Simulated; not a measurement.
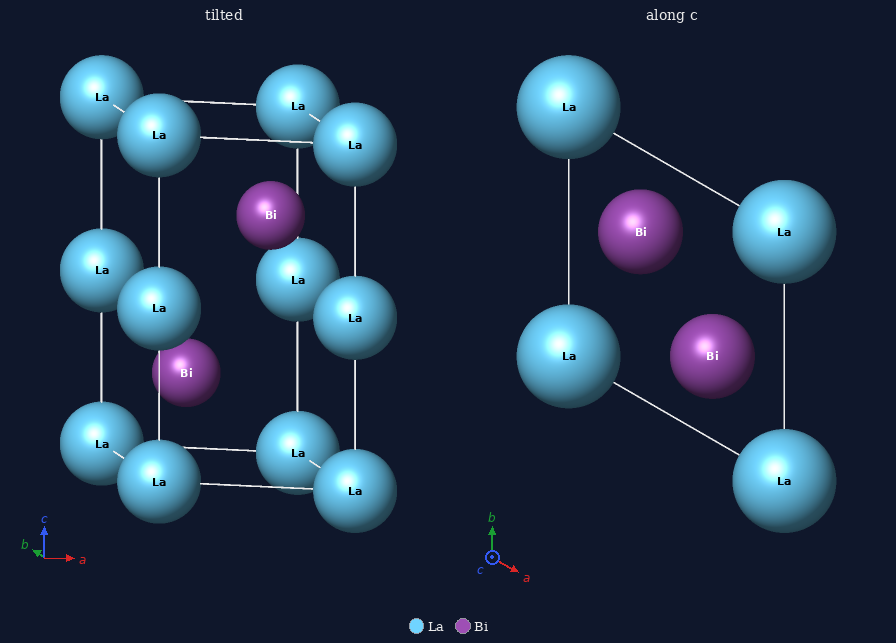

Structure drawing (spheres-only), viewed slightly off an axis and along the c axis. The conventional unit cell is outlined; an atom on or near a face, edge or corner is repeated at each equivalent position.

LaBi, nickel arsenide (NiAs) type, space group P6_3/mmc (No. 194), a = 4.654 Å, b = 4.654 Å, c = 8.158 Å, α = 90.00°, β = 90.00°, γ = 120.00°. Provenance: a structure type filled with these elements by a generator (whether the compound takes this form wasn't checked). Earlier steps of the study, as a rule a relaxation of our own, may have changed the cell and positions, so they can lie some per cent off the listed ones. An electronic-structure calculation with the program was run on it.

This one geometry was computed with an electronic-structure code (DFT, plane waves, PAW) at five levels of theory: r2SCAN, PBE with spin-orbit coupling, LDA, PBE and PBEsol.

**Which level gives the highest pressure at this volume, and what does that say about its equilibrium volume?**

Highest: r2SCAN (-0.1 GPa), PBE with spin-orbit coupling (-0.2 GPa) and PBE (0.0 GPa), which points to the largest equilibrium volume. Lowest, with the smallest volume: LDA (-3.3 GPa). Levels within 0.5 GPa of each other can't be told apart.

**How does the band gap change with the level of theory?**

All levels give a metal.

**Collect the results in a table.**

| level | cutoff (eV) | k-mesh of the run's cell | gap (eV) | pressure (GPa) |
| --- | --- | --- | --- | --- |
| r2SCAN | 500 | 8×8×4 | metal | -0.1 |
| PBE with spin-orbit coupling | 420 | 8×8×4 | metal | -0.2 |
| LDA | 420 | 8×8×4 | metal | -3.3 |
| PBE | 420 | 8×8×4 | metal | 0.0 |
| PBEsol | 420 | 8×8×4 | metal | -2.1 |

Gaps are taken on the k-mesh or band path of each run.

Wall-clock times with 4 atoms in the input: PBEsol single point, 6.9 s; LDA single point, 7.7 s; r2SCAN single point, 15 s; PBE single point, 39 s; PBE single point with spin-orbit coupling, 60 s. They ran on 2 threads of Arm Neoverse V1. Launch command: `dft run input.yaml --threads 2 --pin off --max-ram 2662MiB --backend cpu --events-out ev --progress --plain --runs-dir out`. The times give a sense of scale, and aren't a controlled comparison. The hosts were shared, and the program was a development build.
